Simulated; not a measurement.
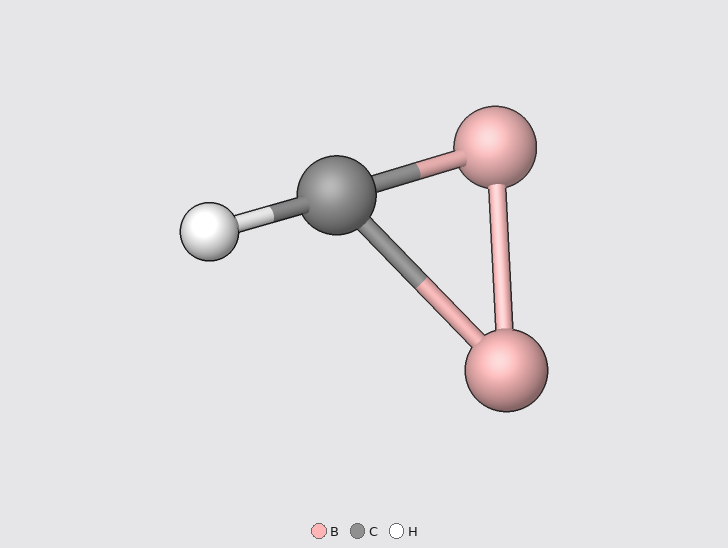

The species has charge −1 and is a spin singlet. Computed geometry: PBE0-D4/def2-TZVPD optimisation. No frequency run is at hand to confirm it as a minimum. Level of theory: RHF-CCSD(T), frozen core/def2-TZVPPD.

Computed properties:

The species is CHB₂⁻.
- T1 diagnostic: 0.020

Cost: the CCSD(T)/def2-TZVPPD run behind this (4 atoms in its input) took 3.6 s on 2 threads of Arm Neoverse V1. The host was shared, and the program was a development build.
